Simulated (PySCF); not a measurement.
# Geometry relaxation, with input and output: AlNH₆

- system: AlNH₆, SMILES [NH3+][AlH3-]
- method: PBE0-D3(BJ)/def2-SVP geometry optimisation, gas phase (PySCF 2.14.0)

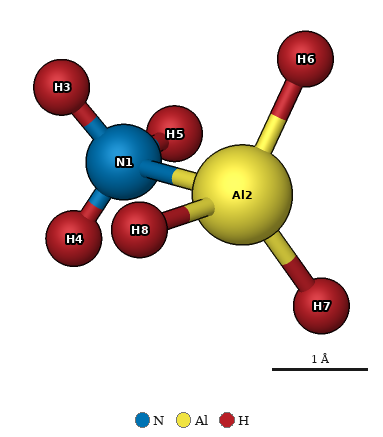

Figure 1. The input geometry (ball-and-stick view, seen at a tilt; atoms are numbered from 1 in the order of the input). Sticks mark near contacts.

Results in brief

```tsv
quantity	value
outcome	converged
total energy	−300.492679 hartree
dipole moment	5.75 D
point group	C3v
hardware	1 CPU thread, shared host
wall time	6.8 s
peak memory	0.29 GiB
```

Input
```
{"job": {"xc": "PBE0", "basis": "def2-SVP", "d3": "d3bj", "grid": 1, "shake": 0.01, "kind": "geom"}, "charge": 0, "multiplicity": 1}
N     -0.942280    -0.140990     0.021780
Al     1.068820     0.125340    -0.029160
H     -1.404330     0.525540     0.675400
H     -1.174130    -1.062040     0.288680
H     -1.369400     0.058620    -0.909350
H      1.091620     1.640270    -0.474920
H      1.408870    -0.970080    -1.101140
H      1.375970    -0.195790     1.476260
```

The first line tells a small driver script what to run in PySCF; the rest is the geometry in Å.

Run as:
```bash
OMP_NUM_THREADS=1 python <driver script> task.json out
```

The program's output
```
step   0  E = -300.48939376  max force = 0.048453
step   1  E = -300.49146935  max force = 0.011311
step   2  E = -300.49213758  max force = 0.003973
step   3  E = -300.49245177  max force = 0.004046
step   4  E = -300.49261516  max force = 0.002771
step   5  E = -300.49267258  max force = 0.000549
step   6  E = -300.49267901  max force = 0.000196
optimisation converged
```

Trajectory as extended XYZ (Å, eV, eV/Å), 7 frames, from step=0 to step=6
```
8
Properties=species:S:1:pos:R:3:forces:R:3 step=0 energy=-8176.73289
N    -0.9423   -0.1410    0.0218   -0.7095   2.4916  -0.8234
Al    1.0688    0.1253   -0.0292   -0.0180   0.1359  -0.0149
H    -1.4043    0.5255    0.6754    0.4117  -0.6536  -0.3876
H    -1.1741   -1.0620    0.2887   -0.5225  -1.5441   0.4406
H    -1.3694    0.0586   -0.9093    0.3984  -0.3568   0.7727
H     1.0916    1.6403   -0.4749    0.0728   0.3772  -0.1261
H     1.4089   -0.9701   -1.1011    0.1887  -0.3455  -0.3586
H     1.3760   -0.1958    1.4763    0.1784  -0.1048   0.4974
8
Properties=species:S:1:pos:R:3:forces:R:3 step=1 energy=-8176.78937
N    -0.9838   -0.1277    0.0306    0.0496  -0.5816  -0.1937
Al    1.0781    0.1207   -0.1085    0.0107  -0.0575  -0.1135
H    -1.2244    0.5054    0.7815   -0.3487   0.2129   0.3431
H    -1.2311   -1.0811    0.3290    0.1145   0.3462  -0.0141
H    -1.5799    0.0909   -0.7719    0.2105   0.0819   0.0231
H     1.1233    1.6767   -0.5203   -0.0104  -0.0418   0.0210
H     1.4689   -0.9656   -1.2269    0.0035   0.0193   0.0289
H     1.4038   -0.2387    1.4338   -0.0298   0.0206  -0.0948
8
Properties=species:S:1:pos:R:3:forces:R:3 step=2 energy=-8176.80755
N    -0.9800   -0.1275    0.0397    0.0331   0.0330   0.2043
Al    1.0796    0.1183   -0.1133   -0.0332  -0.0236  -0.0453
H    -1.2635    0.5044    0.7927   -0.1016  -0.0772  -0.0613
H    -1.2253   -1.0752    0.3329    0.0157   0.0360  -0.0021
H    -1.5478    0.0966   -0.7776    0.0754   0.0328  -0.0719
H     1.1180    1.6721   -0.5206    0.0020  -0.0019  -0.0111
H     1.4672   -0.9695   -1.2280   -0.0111   0.0040  -0.0034
H     1.4068   -0.2387    1.4215    0.0198  -0.0030  -0.0091
8
Properties=species:S:1:pos:R:3:forces:R:3 step=3 energy=-8176.81610
N    -0.9780   -0.1254    0.0535    0.0089   0.2080   0.1757
Al    1.0783    0.1178   -0.1099   -0.0192   0.0145   0.0120
H    -1.3108    0.4972    0.7954    0.0157  -0.0623  -0.0920
H    -1.2240   -1.0730    0.3349   -0.0303  -0.1182  -0.0227
H    -1.5087    0.1017   -0.7876    0.0211  -0.0283  -0.0614
H     1.1179    1.6682   -0.5262   -0.0023   0.0133  -0.0130
H     1.4509   -0.9680   -1.2301   -0.0269  -0.0166  -0.0147
H     1.4296   -0.2380    1.4172    0.0331  -0.0105   0.0162
8
Properties=species:S:1:pos:R:3:forces:R:3 step=4 energy=-8176.82055
N    -0.9756   -0.1223    0.0651   -0.0242   0.1425   0.0905
Al    1.0774    0.1206   -0.1019   -0.0005   0.0256   0.0445
H    -1.3495    0.4923    0.7927    0.0489  -0.0265  -0.0615
H    -1.2224   -1.0752    0.3296   -0.0210  -0.0916  -0.0293
H    -1.4702    0.1016   -0.7991   -0.0060  -0.0362  -0.0281
H     1.1149    1.6693   -0.5274   -0.0003   0.0064  -0.0094
H     1.4185   -0.9700   -1.2287   -0.0231  -0.0138  -0.0139
H     1.4620   -0.2357    1.4171    0.0262  -0.0063   0.0071
8
Properties=species:S:1:pos:R:3:forces:R:3 step=5 energy=-8176.82211
N    -0.9752   -0.1206    0.0708   -0.0214   0.0264   0.0106
Al    1.0769    0.1241   -0.0931    0.0104   0.0157   0.0283
H    -1.3701    0.4903    0.7882    0.0236   0.0008  -0.0148
H    -1.2215   -1.0786    0.3224   -0.0016  -0.0223  -0.0105
H    -1.4486    0.0978   -0.8071   -0.0083  -0.0135  -0.0036
H     1.1139    1.6711   -0.5268   -0.0003   0.0012  -0.0010
H     1.3905   -0.9705   -1.2260   -0.0104  -0.0070  -0.0059
H     1.4891   -0.2331    1.4189    0.0080  -0.0014  -0.0030
8
Properties=species:S:1:pos:R:3:forces:R:3 step=6 energy=-8176.82229
N    -0.9754   -0.1207    0.0708   -0.0101  -0.0049  -0.0076
Al    1.0772    0.1257   -0.0905    0.0048   0.0044   0.0082
H    -1.3714    0.4907    0.7863    0.0036   0.0035   0.0008
H    -1.2208   -1.0800    0.3203    0.0031   0.0017   0.0006
H    -1.4469    0.0953   -0.8089   -0.0010  -0.0029   0.0020
H     1.1138    1.6726   -0.5252    0.0004  -0.0005   0.0005
H     1.3824   -0.9708   -1.2248   -0.0022  -0.0007  -0.0021
H     1.4960   -0.2322    1.4193    0.0014  -0.0006  -0.0024
```

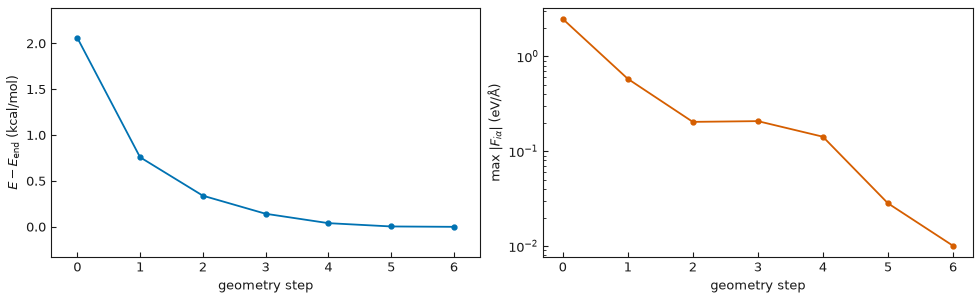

Figure 2. Progress of the relaxation, step by step (steps are counted from 0).

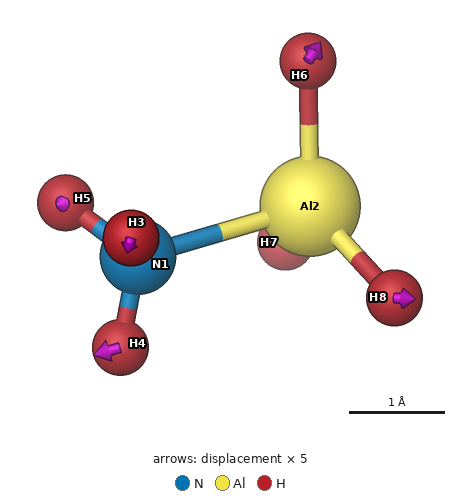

Figure 3. The starting structure with the displacements as pink arrows, magnified 5 times (ball-and-stick view, seen at a tilt). The two geometries are laid on each other by the best rigid fit. After 6 geometry steps the energy has fallen by 2.06 kcal/mol. Largest force component: 2.5 eV/Å at the start, 0.01 eV/Å at the end. H4 moves most after the best rigid fit: 0.062 Å. By element the largest moves are H 0.062 Å, N 0.038 Å, Al 0.013 Å. Among the contacts that change: N1–Al2 2.029 → 2.074 Å, Al2–H7 1.570 → 1.607 Å, N1–H4 0.987 → 1.021 Å, Al2–H6 1.579 → 1.607 Å. Among the angles that change: H3–N1–H5 104.8° → 107.3°. (Atoms are counted from 1 in the order of the input.)

Hardware: one thread of Arm Neoverse V1. The machine was shared with other jobs.
